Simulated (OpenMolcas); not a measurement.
## Run report: BHF2, single-point calculation (part 1 of 2)

BHF2, SMILES FBF, computed with CASPT2/ANO-XS-VDZ, DKH2 (OpenMolcas 26.06).

A bond length was changed on purpose from its optimised value.

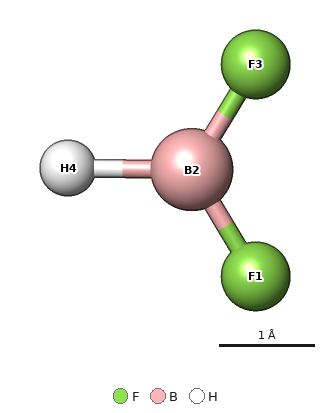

*The structure (ball-and-stick view, seen on its broad side; atoms are numbered from 1 in the order of the input).*

Bond lengths as drawn: B–F 1.31 Å and B–H 1.31 Å.

## Summary

```tsv
quantity	value
outcome	converged
total energy	−224.636780 hartree
CASSCF energy	−224.385941 hartree
basis functions	29
hardware	1 thread of Intel Xeon (Sapphire Rapids), 16 GiB of memory available, shared host
wall time	2.1 s
peak memory	0.37 GiB
```

## Input
```
* BF2H CASPT2
&GATEWAY
COORD
4
angstrom
F        1.159809       0.549245      -0.436928
B        0.003609       0.061345      -0.049828
F       -1.089891       0.621045      -0.513928
H       -0.057000      -0.954600       0.775600
BASIS = ANO-XS-VDZ
GROUP = NoSym
&SEWARD
RELATIVISTIC = R02E00
&RASSCF
FILEORB = $CurrDir/step2.RasOrb
SPIN = 1
NACTEL = 4 0 0
INACTIVE = 10
RAS2 = 4
ORBLISTING = Nothing
ORBAPPEAR = Compact
&CASPT2
SIG2 = 0.1
```

Run as:
```bash
export MOLCAS_MEM=1860
pymolcas step4.inp > step4.log
```

## Log
```
--- Start Module: gateway ---

                                              &GATEWAY

                       available to each process: 1.9 GB of memory, 1 thread

++    Symmetry information:
      ---------------------

                    Character Table for C1

                             E
                    a        1  x, y, xy, Rz, z, xz, Ry, yz, Rx, I
--

++    Basis set information:
      ----------------------

      Basis set label: F.ANO-XS...3S2P.

      Electronic valence basis set:
      ------------------
      Associated Effective Charge   9.000000 au
      Associated Actual Charge      9.000000 au
      Nuclear Model: Finite nucleus - Gaussian distribution
        Gaussian exponent, Xi/bohr**(-2):  5.35469E+08

      Shell  nPrim  nBasis  Cartesian Spherical Contaminant
         s       8       3        X
         p       4       2        X

      Basis set label: B.ANO-XS...3S2P.

      Electronic valence basis set:
      ------------------
      Associated Effective Charge   5.000000 au
      Associated Actual Charge      5.000000 au
      Nuclear Model: Finite nucleus - Gaussian distribution
        Gaussian exponent, Xi/bohr**(-2):  7.11787E+08

      Shell  nPrim  nBasis  Cartesian Spherical Contaminant
         s       8       3        X
         p       4       2        X

      Basis set label: F.ANO-XS...3S2P.

      Electronic valence basis set:
      ------------------
      Associated Effective Charge   9.000000 au
      Associated Actual Charge      9.000000 au
      Nuclear Model: Finite nucleus - Gaussian distribution
        Gaussian exponent, Xi/bohr**(-2):  5.35469E+08

      Shell  nPrim  nBasis  Cartesian Spherical Contaminant
         s       8       3        X
         p       4       2        X

      Basis set label: H.ANO-XS...2S.

      Electronic valence basis set:
      ------------------
      Associated Effective Charge   1.000000 au
      Associated Actual Charge      1.000000 au
      Nuclear Model: Finite nucleus - Gaussian distribution
        Gaussian exponent, Xi/bohr**(-2):  2.12482E+09

      Shell  nPrim  nBasis  Cartesian Spherical Contaminant
         s       4       2        X
--

++    Molecular structure info:
      -------------------------

                    ************************************************
                    **** Cartesian Coordinates / bohr, angstrom ****
                    ************************************************

     Center  Label                x              y              z                     x              y              z
        1      F1               2.191721       1.037923      -0.825674              1.159809       0.549245      -0.436928
        2      B2               0.006820       0.115925      -0.094161              0.003609       0.061345      -0.049828
        3      F3              -2.059595       1.173605      -0.971183             -1.089891       0.621045      -0.513928
        4      H4              -0.107714      -1.803933       1.465672             -0.057000      -0.954600       0.775600

                    ***************************************
                    *    InterNuclear Distances / bohr    *
                    ***************************************

               1 F1            2 B2            3 F3            4 H4
    1 F1       0.000000
    2 B2       2.481730        0.000000
    3 F3       4.255970        2.481517        0.000000
    4 H4       4.314373        2.476298        4.314375        0.000000

                    *******************************************
                    *    InterNuclear Distances / angstrom    *
                    *******************************************

               1 F1            2 B2            3 F3            4 H4
    1 F1       0.000000
    2 B2       1.313275        0.000000
    3 F3       2.252162        1.313162        0.000000
    4 H4       2.283068        1.310400        2.283069        0.000000

                    **************************************
                    *    Valence Bond Angles / degree    *
                    **************************************
                          Atom centers                 Phi
                      1 F1       2 B2       3 F3       118.07
                      1 F1       2 B2       4 H4       120.96
                      3 F3       2 B2       4 H4       120.97
--

            Nuclear Potential Energy             61.48991425 au

--- Stop Module: gateway /rc=_RC_ALL_IS_WELL_ ---

--- Start Module: seward ---

                                              &SEWARD

                       available to each process: 1.9 GB of memory, 1 thread

               SEWARD will generate:
                  Multipole Moment integrals up to order  2
                  Kinetic Energy integrals
                  Nuclear Attraction integrals (finite nuclei - Gaussian type)
                  One-Electron Hamiltonian integrals
                  Velocity integrals
                  Relativistic Douglas-Kroll-Hess integrals:
                    - Parametrization         : EXP
                    - DKH order of Hamiltonian: 2
                    - DKH order of Properties : 0
                         - multipole moment operators
                         - electric potential operators
                         - contact operators
                  Orbital angular momentum around (  0.0495   0.8292  -0.6738 )
                  Velocity quadrupole around (  0.0495   0.8292  -0.6738 )
                  Two-Electron Repulsion integrals

                   Integrals are discarded if absolute value <: 1.00E-14
                   Integral cutoff threshold is set to       <: 1.00E-16

            Nuclear Potential Energy             61.48991425 au

      Basis set specifications :
      Symmetry species         a
      Basis functions           29

--- Stop Module: seward /rc=_RC_ALL_IS_WELL_ ---

--- Start Module: rasscf ---

                                              &RASSCF

                       available to each process: 1.9 GB of memory, 1 thread

      Header of the ONEINT file:
      --------------------------

      OrdInt status: non-squared

      Cartesian coordinates in angstrom:
      -----------------------------------------------------
      No.  Label        X            Y            Z
      -----------------------------------------------------
       1   F1         1.15980900   0.54924500  -0.43692800
       2   B2         0.00360900   0.06134500  -0.04982800
       3   F3        -1.08989100   0.62104500  -0.51392800
       4   H4        -0.05700000  -0.95460000   0.77560000
      -----------------------------------------------------
      Nuclear repulsion energy =   61.48991425

++    Wave function specifications:
      -----------------------------

      Number of closed shell electrons          20
      Number of electrons in active shells       4
      Max number of holes in RAS1 space          0
      Max nr of electrons in RAS3 space          0
      Number of inactive orbitals               10
      Number of active orbitals                  4
      Number of secondary orbitals              15
      Spin quantum number                      0.0
      State symmetry                             1
--

++    Orbital specifications:
      -----------------------

      Symmetry species                           1
                                                 a
      Frozen orbitals                            0
      Inactive orbitals                         10
      Active orbitals                            4
      RAS1 orbitals                              0
      RAS2 orbitals                              4
      RAS3 orbitals                              0
      Secondary orbitals                        15
      Deleted orbitals                           0
      Number of basis functions                 29
--

++    CI expansion specifications:
      ----------------------------

      Number of CSFs                            20
      Number of spin combinations               21
      Number of determinants                    36
      Number of root(s) required                 1
      Root chosen for geometry opt.              1
      CI root used                               1

      highest root included in the CI            1
      max. size of the explicit Hamiltonian     20
--

++    Optimization specifications:
      ----------------------------

      RASSCF algorithm: Conventional
      Maximum number of macro iterations       200
      Maximum number of SX iterations          100
      Threshold for RASSCF energy            1.000E-08
      Threshold for max MO rotation          1.000E-01
      Threshold for max BLB element          1.000E-04
      Level shift parameter                  5.000E-01
      Make Quasi-Newton update
--

      The MO-coefficients are taken from the file:
      step2.RasOrb
      Title: RASSCF average (pseudo-natural) orbitals

      Total molecular charge    0.00

      ************************************************************************************************************************
      *                                            Wave function control section                                             *
      ************************************************************************************************************************

                                         RASSCF iterations: Energy and convergence statistics
                                         ----------------------------------------------------
```
